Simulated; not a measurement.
# Ta4O: from a guess to a relaxed structure, part 3 of 3

Where does this trial cell of Ta4O go when cell and atoms are let free?

DFT PBE, scalar-relativistic, plane waves, PAW. The steps go on from the part before.

## (6) Final relaxation

The end of the coarse run is made exact in the group found at a tolerance of 0.06 Å and reduced to its primitive cell.

Contents of input.yaml:

```yaml
crystal:
  lattice:
    - [4.6107810413, 0.0, 0.0]
    - [-2.3053905207, 3.9930535131, 0.0]
    - [0.0, 0.0, 5.401759361]
  atoms:
    - { symbol: Ta, position: [0.3333333333, 0.6666666667, 0.7464377501] }
    - { symbol: Ta, position: [0.3333333333, 0.6666666667, 0.2535622499] }
    - { symbol: Ta, position: [0.6666666667, 0.3333333333, 0.2535622499] }
    - { symbol: Ta, position: [0.6666666667, 0.3333333333, 0.7464377501] }
    - { symbol: O, position: [0.0, 0.0, 0.0] }
basis:
  ecutwfc: 420
kpoints:
  mp_grid: { grid: [12, 12, 8] }
hamiltonian:
  xc: pbe
scf:
  occupations: { method: gaussian, width: 0.1 }
output:
  forces: true
  stress: true
  eigenvalues: true
  write_density: true
  write_potential: true
  elf: true
  volumetric_format: npy
relax:
  adjacent_minimum: "off"
  f_tol: 0.01
  max_steps: 80
  cell: { stress_tol: 0.05 }
```

On the command line:

```sh
$ dft run input.yaml --threads 1 --pin off --max-ram 2560MiB --backend cpu --events-out ev --progress --plain --runs-dir out
```

Output:

```text
Warning: RAYON_NUM_THREADS=1 ignored (pool sized by the plan → 1); use --threads N
Engine: dft, aarch64-unknown-linux-gnu
Pseudopotentials: kind: paw
Pseudopotential: Ta, paw, valence charge 13, recommended cutoff 420 eV (normal), Ta.paw
Pseudopotential: O, paw, valence charge 6, recommended cutoff 420 eV (normal), O.paw
Functional definition: PBE
  parameter kappa = 0.804
  parameter beta = 0.06672455060314922
  exchange = pbe_x(kappa = kappa, mu = beta*pi^2/3)
  correlation = pbe_c(beta = beta)
Crystal: 5 atoms, lattice volume = 99.452 Å³
Basis set: ecut = 420 eV, 1921 PW (Γ), exchange–correlation on 64×64×80 points (8 copies of the dense FFT grid, shifted against one another)
Bands: 35, of which v1, the nominal top of the filled ones, is band 29 counted from 1 (28 counted from 0)
Symmetry: 24 space group operations
Space group: P6/mmm (ITA 191), of the structure as read, at distance tolerance 4.6e-5 Å
k-points: 95 of 1152
Non-local potential: Ta, projectors of the file, l = 0: 3, l = 1: 2, l = 2: 2, l = 3: 1
Non-local potential: O, projectors of the file, l = 0: 2, l = 1: 2, l = 2: 1
PAW form: soft (Blöchl's): semilocal exchange-correlation on the pseudo side does not see the compensation charge
PAW one-centre angular grid: Ta, 590 points (default); XC on 64 Gauss nodes
PAW one-centre angular grid: O, 110 points (default); XC on 64 Gauss nodes
Initial density: superposition of atomic densities (neutral atoms: chi_scale 0, normalization atom), corrected by the library's trained network
Initial wavefunctions: pseudopotential atomic-orbital guess
Functional: x = pbe(κ = 0.804, μ = 0.2195149727645171), c = pbe(β = 0.06672455060314922)
SCF iter   1: F=—  HF=-40287.239206 eV  |F-HF|=—  |Δ(HF+E_count)|=         —  Δρ=1.73e-2  dr2=5.29e-1  ethr=1.77e-3  ⟨swp⟩=5.1  Hψ=13329  notcnv=0
preconditioner: auto → LDOS  [metal: Δε(μ)=0.010 eV  Ē_g=4.826 eV  σ=0.100 eV  W_gap=0.05  n_scr=22 (ndim 8)  ℏωp=19.0 eV  f_vac=0.014  D(μ)=6.72/eV (n_scr^D=72)  β→1.0]
SCF iter   2: F=—  HF=-40287.183128 eV  |F-HF|=—  |Δ(HF+E_count)|=   5.61e-2  Δρ=4.46e-3  dr2=1.34e-2  ethr=9.13e-4  ⟨swp⟩=2.0  Hψ=4494  notcnv=0  defer=30
SCF iter   3: F=—  HF=-40287.183488 eV  |F-HF|=—  |Δ(HF+E_count)|=   3.60e-4  Δρ=1.47e-3  dr2=2.42e-3  ethr=2.31e-5  ⟨swp⟩=2.0  Hψ=4491  notcnv=0  defer=30
SCF iter   4: F=—  HF=-40287.183547 eV  |F-HF|=—  |Δ(HF+E_count)|=   5.92e-5  Δρ=4.15e-4  dr2=1.90e-4  ethr=4.18e-6  ⟨swp⟩=2.1  Hψ=4190  notcnv=0  defer=30
SCF iter   5: F=—  HF=-40287.183556 eV  |F-HF|=—  |Δ(HF+E_count)|=   9.10e-6  Δρ=1.24e-4  dr2=1.10e-5  ethr=3.27e-7  ⟨swp⟩=2.5  Hψ=4781  notcnv=0  defer=30
SCF iter   6: F=—  HF=-40287.183551 eV  |F-HF|=—  |Δ(HF+E_count)|=   4.98e-6  Δρ=4.10e-5  dr2=1.08e-6  ethr=1.89e-8  ⟨swp⟩=2.0  Hψ=4548  notcnv=0  defer=31
SCF iter   7: F=—  HF=-40287.183552 eV  |F-HF|=—  |Δ(HF+E_count)|=   3.98e-7  Δρ=1.72e-5  dr2=2.08e-7  ethr=1.86e-9  ⟨swp⟩=2.0  Hψ=5346  notcnv=0  defer=31
SCF iter   8: F=-40287.183552 eV  HF=-40287.183552 eV  |F-HF|=8.41e-9  |Δ(HF+E_count)|=   3.74e-8  Δρ=4.95e-6  dr2=9.43e-9  ethr=1.72e-10  ⟨swp⟩=12.0  Hψ=23097  notcnv=0
SCF 1 converged in 8 iterations: F = -40287.183552 eV  dr2 = 9.43e-9
relax step   1: F+E_penalty+E_count = -40287.18355176 eV  Δ(F+E_penalty+E_count) = +0.000e0 eV  max|allowed force component| = 2.838e-2 eV/Å  Δτ_max = 0.0000 Å  P = -0.031 GPa  Ω = 99.452 Å³  (8 SCF iters, dr2 threshold 1.00e-7 eV, accepted)
Crystal: 5 atoms, lattice volume = 99.409 Å³
Initial density: handed on by an earlier stage of this run
Initial wavefunctions: those handed on with the density
iter 1 solved again at ethr=1.44e-6 eV; its pass at ethr=3.10e-3 eV (dr2=8.36e-4 eV) is discarded
SCF iter   1: F=—  HF=-40287.183659 eV  |F-HF|=—  |Δ(HF+E_count)|=         —  Δρ=6.09e-4  dr2=9.48e-4  ethr=1.44e-6  ⟨swp⟩=2.0  Hψ=15344  notcnv=0
preconditioner: auto → LDOS  [metal: Δε(μ)=0.002 eV  Ē_g=4.734 eV  σ=0.100 eV  W_gap=0.01  n_scr=22 (ndim 8)  ℏωp=19.0 eV  f_vac=0.013  D(μ)=7.54/eV (n_scr^D=84)  β→1.0]
SCF iter   2: F=—  HF=-40287.183466 eV  |F-HF|=—  |Δ(HF+E_count)|=   1.93e-4  Δρ=3.70e-4  dr2=2.09e-4  ethr=1.44e-6  ⟨swp⟩=2.0  Hψ=5227  notcnv=0
SCF iter   3: F=—  HF=-40287.183459 eV  |F-HF|=—  |Δ(HF+E_count)|=   6.48e-6  Δρ=1.08e-4  dr2=2.06e-5  ethr=3.60e-7  ⟨swp⟩=2.0  Hψ=5626  notcnv=0
SCF iter   4: F=—  HF=-40287.183452 eV  |F-HF|=—  |Δ(HF+E_count)|=   7.06e-6  Δρ=4.11e-5  dr2=1.26e-6  ethr=3.54e-8  ⟨swp⟩=2.2  Hψ=4777  notcnv=0
SCF iter   5: F=-40287.183453 eV  HF=-40287.183453 eV  |F-HF|=5.69e-8  |Δ(HF+E_count)|=   3.65e-7  Δρ=1.46e-5  dr2=7.65e-8  ethr=1.43e-10  ⟨swp⟩=8.1  Hψ=23758  notcnv=0
SCF 2 converged in 5 iterations: F = -40287.183453 eV  dr2 = 7.65e-8
relax step   2: F+E_penalty+E_count = -40287.18345258 eV  Δ(F+E_penalty+E_count) = +9.918e-5 eV  max|allowed force component| = 5.706e-2 eV/Å  Δτ_max = 0.0029 Å  P = +0.019 GPa  Ω = 99.409 Å³  energy of the carried Pulay correction = +4.539e-5 eV  (5 SCF iters, dr2 threshold 8.27e-8 eV, rejected (line search))
Crystal: 5 atoms, lattice volume = 99.428 Å³
iter 1 solved again at ethr=6.82e-7 eV; its pass at ethr=3.10e-3 eV (dr2=3.95e-4 eV) is discarded
SCF iter   1: F=—  HF=-40287.183767 eV  |F-HF|=—  |Δ(HF+E_count)|=         —  Δρ=4.02e-4  dr2=4.39e-4  ethr=6.82e-7  ⟨swp⟩=2.9  Hψ=15393  notcnv=0
preconditioner: auto → LDOS  [metal: Δε(μ)=0.002 eV  Ē_g=4.735 eV  σ=0.100 eV  W_gap=0.01  n_scr=22 (ndim 8)  ℏωp=19.0 eV  f_vac=0.013  D(μ)=7.55/eV (n_scr^D=84)  β→1.0]
SCF iter   2: F=—  HF=-40287.183684 eV  |F-HF|=—  |Δ(HF+E_count)|=   8.32e-5  Δρ=2.50e-4  dr2=1.05e-4  ethr=6.82e-7  ⟨swp⟩=2.0  Hψ=5227  notcnv=0
SCF iter   3: F=—  HF=-40287.183679 eV  |F-HF|=—  |Δ(HF+E_count)|=   5.17e-6  Δρ=6.80e-5  dr2=9.05e-6  ethr=1.81e-7  ⟨swp⟩=2.0  Hψ=5603  notcnv=0
SCF iter   4: F=—  HF=-40287.183668 eV  |F-HF|=—  |Δ(HF+E_count)|=   1.09e-5  Δρ=2.45e-5  dr2=5.05e-7  ethr=1.56e-8  ⟨swp⟩=2.2  Hψ=4703  notcnv=0
SCF iter   5: F=—  HF=-40287.183669 eV  |F-HF|=—  |Δ(HF+E_count)|=   7.84e-7  Δρ=8.13e-6  dr2=2.46e-8  ethr=8.71e-10  ⟨swp⟩=2.0  Hψ=4433  notcnv=0
SCF iter   6: F=—  HF=-40287.183669 eV  |F-HF|=—  |Δ(HF+E_count)|=   2.28e-8  Δρ=2.55e-6  dr2=2.77e-9  ethr=4.24e-11  ⟨swp⟩=2.3  Hψ=5076  notcnv=0
SCF iter   7: F=—  HF=-40287.183669 eV  |F-HF|=—  |Δ(HF+E_count)|=   2.10e-9  Δρ=5.07e-7  dr2=8.48e-11  ethr=4.77e-12  ⟨swp⟩=2.8  Hψ=5622  notcnv=0
SCF iter   8: F=-40287.183669 eV  HF=-40287.183669 eV  |F-HF|=7.28e-12  |Δ(HF+E_count)|=  1.24e-10  Δρ=1.12e-7  dr2=4.33e-12  ethr=1.00e-12  ⟨swp⟩=6.1  Hψ=14898  notcnv=0
SCF 3 converged in 8 iterations: F = -40287.183669 eV  dr2 = 4.33e-12
relax step   3: F+E_penalty+E_count = -40287.18366897 eV  Δ(F+E_penalty+E_count) = -1.172e-4 eV  max|allowed force component| = 1.402e-3 eV/Å  Δτ_max = 0.0009 Å  P = -0.002 GPa  Ω = 99.428 Å³  energy of the carried Pulay correction = +2.480e-5 eV  (8 SCF iters, accepted)
Initial wavefunctions: pseudopotential atomic-orbital guess (no wavefunctions were taken with the density)
iter 1 solved again at ethr=2.83e-8 eV; its pass at ethr=3.10e-3 eV (dr2=1.64e-5 eV) is discarded
SCF iter   1: F=—  HF=-40287.183649 eV  |F-HF|=—  |Δ(HF+E_count)|=         —  Δρ=2.69e-6  dr2=9.34e-10  ethr=2.83e-8  ⟨swp⟩=4.0  Hψ=23981  notcnv=0
eigensolver tolerance schedule: the retry pair's looser diagonalisation over-reported the residual by 17563.99 of it (diagonalisation noise at 0.19 of the residual, at the tolerance the schedule requests for it); recorded, not acted on — ethr = c·dr2/N_el stays at c = 1.0e-1
preconditioner: auto → LDOS  [metal: Δε(μ)=0.002 eV  Ē_g=4.734 eV  σ=0.100 eV  W_gap=0.01  n_scr=22 (ndim 8)  ℏωp=19.0 eV  f_vac=0.013  D(μ)=7.55/eV (n_scr^D=84)  β→1.0]
SCF iter   2: F=—  HF=-40287.183642 eV  |F-HF|=—  |Δ(HF+E_count)|=   6.73e-6  Δρ=6.85e-7  dr2=2.94e-10  ethr=1.61e-12  ⟨swp⟩=3.8  Hψ=8594  notcnv=0
SCF iter   3: F=-40287.183642 eV  HF=-40287.183642 eV  |F-HF|=2.18e-11  |Δ(HF+E_count)|=  7.28e-11  Δρ=1.89e-7  dr2=2.30e-11  ethr=1.00e-12  ⟨swp⟩=6.3  Hψ=17742  notcnv=0
SCF 4 converged in 3 iterations: F = -40287.183642 eV  dr2 = 2.30e-11
relax step   4: F+E_penalty+E_count = -40287.18364224 eV  Δ(F+E_penalty+E_count) = +2.673e-5 eV  max|allowed force component| = 1.401e-3 eV/Å  Δτ_max = 0.0000 Å  P = -0.002 GPa  Ω = 99.428 Å³  stress off target by 3.23e-2 GPa  SCF on the basis re-selected at this cell (its energy is not comparable with the rows above)  (3 SCF iters)
basis re-selected at this cell: Δ(F+E_penalty+E_count) = +2.673e-5 eV, ΔP = -0.000 GPa vs the last step (what re-selecting the basis moved, of the pressure what is left beyond the Pulay correction that the steps carried, after the strain that the cell walked since its last selection, with what the two solves' SCF thresholds leave and, on support functions, any second-order correction that the steps lacked; it is no measure of the basis error at this ecutwfc). This SCF's stress stands 3.23e-2 GPa from its target on what of the cell is left free (relax.cell.stress_tol is 5.00e-2 GPa) and its largest allowed force component is 1.40e-3 eV/Å (relax.f_tol is 1.00e-2 eV/Å): within both
SCF converged after 3 iterations
Free energy (F): -40287.183642 eV
Harris-Foulkes:  -40287.183642 eV  (|F-HF|=2.18e-11)
Internal energy: -40287.145888 eV  (E = F + TS)
E sigma→0 (E₀):  -40287.164765 eV
Entropy (-TS):   -0.037754 eV (-7.551 meV/atom)
Fermi energy:    13.272930 eV
--- Per-component energies (eV) ---
  E_band       = -664.624609
  E_kinetic    = 1626.964751
  E_local      = -3451.070561  (includes V_loc(G=0)·N_el)
  E_nonlocal   = 114.028478
  E_hartree    = 1215.331452
  E_xc         = -940.462492
  E_vxc        = -900.870966  (∫ρ·V_xc dr)
  E_paw        = -33742.865299  (= ΣΔE_a)
  E_vpaw       = -484.342107  (= ΣTr[D̂ρ^β])
  E_aug_tail   = 0.002894  (compensation charges beyond the density's cutoff)
  E_ewald      = -5109.075111
  E_smearing   = -0.037754  (= −TS)
  E_closure    = -0.000000  (closes the sum)
  Σ components = -40287.183642   (vs F -40287.183642, Δ=0.00e0)
--- Forces (eV/Å), atoms counted from 1 ---
  atom   1  Ta     0.00000000    -0.00000000    -0.00140069
  atom   2  Ta     0.00000000    -0.00000000     0.00140069
  atom   3  Ta    -0.00000000     0.00000000     0.00140069
  atom   4  Ta    -0.00000000     0.00000000    -0.00140069
  atom   5  O     -0.00000000     0.00000000     0.00000000
  max |Σ_I F_I| component: 2.78e-17 eV/Å
--- Stress (GPa, compression-positive) ---
        0.012919       0.000000      -0.000000
        0.000000       0.012919       0.000000
       -0.000000       0.000000      -0.032338
  P = ⅓ Tr σ = -0.0022 GPa (-0.022 kbar)
--- Band table (eV; the first three rows and the last of 95) ---
  k-point 0: bands = ["-54.1337", "-54.0285", "-53.9534", "-53.8523", "-21.4213", "-21.1268", "-21.1268", "-21.1112", "-20.9528", "-20.9528", "-20.1378", "-20.1378", "-20.0615", "-20.0042", "-20.0042", "-19.8543", "-3.7523", "7.5242", "9.3688", "9.7532", "9.7532", "10.7461", "10.7461", "10.9051", "11.5327", "13.1867", "13.4668", "13.4668", "13.6865", "13.6865", "14.8238", "14.8725", "14.8725", "14.9613", "14.9613"]
  k-point 1: bands = ["-54.1298", "-54.0324", "-53.9497", "-53.8561", "-21.3743", "-21.1204", "-21.1204", "-21.0675", "-20.9595", "-20.9595", "-20.1329", "-20.1329", "-20.1172", "-20.0093", "-20.0093", "-19.9053", "-3.7511", "7.6305", "9.3583", "9.7602", "9.7602", "10.8545", "10.8545", "11.0480", "11.7762", "13.0174", "13.4280", "13.4280", "13.6502", "13.6502", "14.7654", "14.9422", "14.9422", "14.9662", "14.9662"]
  k-point 2: bands = ["-54.1189", "-54.0435", "-53.9392", "-53.8667", "-21.2394", "-21.1022", "-21.1022", "-20.9783", "-20.9783", "-20.9422", "-20.2731", "-20.1189", "-20.1189", "-20.0481", "-20.0236", "-20.0236", "-3.7482", "7.8724", "9.4138", "9.7776", "9.7776", "11.1716", "11.1716", "11.4056", "12.4935", "12.6346", "13.2658", "13.2658", "13.5680", "13.5680", "14.4722", "14.8924", "14.8924", "15.2087", "15.2087"]
  k-point 94: bands = ["-54.0014", "-54.0014", "-53.9843", "-53.9843", "-21.1705", "-21.1489", "-20.7204", "-20.7204", "-20.5803", "-20.5803", "-20.5704", "-20.5704", "-20.5353", "-20.5353", "-19.9466", "-19.9291", "-3.7082", "9.1279", "9.1279", "9.8269", "11.1161", "11.1161", "11.3937", "11.6872", "12.3245", "12.5582", "12.6532", "12.6532", "13.3285", "13.3285", "13.8658", "13.8658", "15.1627", "15.1627", "15.7344"]
--- Relaxed structure (3 steps of the walk, 2 accepted, 1 SCFs on fresh bases) ---
  F+E_penalty+E_count = -40287.18364224 eV   max|allowed force component| = 1.401e-3 eV/Å   (the final SCF, on the basis selected at the relaxed cell)
  cell:  # Å, volume = 99.4285 Å³
    - [4.611402932449879, 2.88714185357772e-11, -2.5555365703133834e-34]
    - [-2.3057014662499427, 3.9935920865732153, 1.277768285170548e-34]
    - [-2.993938221602386e-34, 0.0, 5.399008665412885]
  atoms:
    - { symbol: Ta, position: [0.33333333333333337, 0.6666666666666667, 0.7462747238203685] }
    - { symbol: Ta, position: [0.33333333333333337, 0.6666666666666667, 0.25372527617963136] }
    - { symbol: Ta, position: [0.6666666666666667, 0.33333333333333337, 0.25372527617963136] }
    - { symbol: Ta, position: [0.6666666666666667, 0.33333333333333337, 0.7462747238203685] }
    - { symbol: O, position: [2.5764580827253775e-37, -2.733147197375115e-35, 4.014255726803763e-21] }
```

It took 72 s on 1 thread of Arm Neoverse V2, shared host; peak memory 0.52 GiB.

Step by step:

| step | energy from step 1 (eV/cell) | largest force component (eV/Å) | pressure (GPa) | volume (Å³) |
| --- | --- | --- | --- | --- |
| 1 | 0.0000 | 0.0284 | -0.03 | 99.45 |
| 2 | 0.0001 | 0.0571 | 0.02 | 99.41 |
| 3 | -0.0001 | 0.0014 | 0.00 | 99.43 |
| 4 | -0.0001 | 0.0014 | 0.00 | 99.43 |

Step 1 is the start. Step 4 repeats the geometry before it on a plane-wave basis chosen anew for that cell, so its energy need not be comparable with the rows above. Step 2 was tried and not accepted.

|  | before | after | change |
| --- | --- | --- | --- |
| a (Å) | 4.611 | 4.611 | 0.0 % |
| b (Å) | 4.611 | 4.611 | 0.0 % |
| c (Å) | 5.402 | 5.399 | -0.1 % |
| volume (Å³/atom) | 19.89 | 19.89 | 0.0 % |
| shortest distance (Å) | 2.662 | 2.659 | -0.1 % |
| space group (0.01 Å) | P6/mmm | P6/mmm | same |

The run keeps the 24 symmetry operations of the start, so it could not have lowered the symmetry.

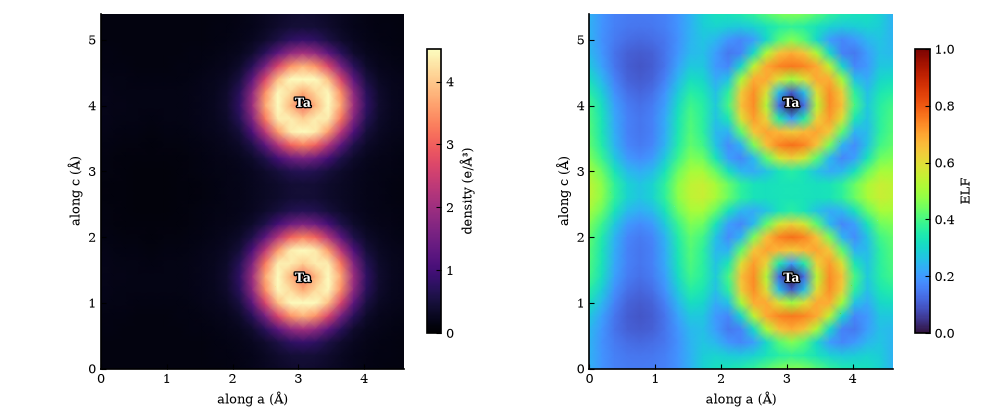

Density (left) and ELF (right) in a lattice plane of the grid's cell (edges 4.61 and 5.40 Å, at 0.333 of the third edge), which holds Ta. Only atoms in the plane are labelled. Both are smooth fields of the valence electrons: close to the nuclei they are not physical.

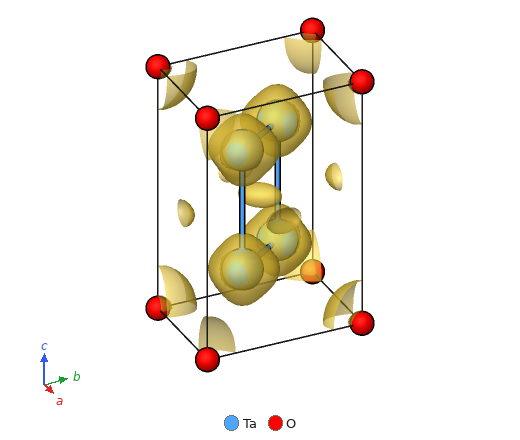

Surface of ELF = 0.65, drawn in one cell.

Outside the cores ELF peaks at 0.85 in the shell around O, 0.6 Å from O; 0.71 between the atoms, 1.8 Å from Ta; 0.47 on the Ta–Ta line, 1.3 Å from Ta.

## (7) What came out

The summary covers parts 1 to 3. Changes of volume or cell count from the first structure of part 1.

| quantity | value |
| --- | --- |
| symmetry at the end (tolerance 0.05 Å) | space group P6/mmm (No. 191) |
| conventional cell | a = 4.611 Å, b = 4.611 Å, c = 5.399 Å, α = 90.00°, β = 90.00°, γ = 120.00° |
| volume | 19.89 Å³/atom |
| energy over the elements (uncorrected; H, N, O, F and Cl as molecules) | +1.36 eV/atom |
| gap on the mesh | none (metal) |

In words: The space group P6/mmm (No. 191) is kept, and the volume per atom grows by 26.7 % from the first guess. With a positive formation energy it can't be a ground state. No finished test with a distortion of lower symmetry is shown, so the end may be a saddle point. Spin-orbit coupling is left out for Ta. Other magnetic orders were not searched.
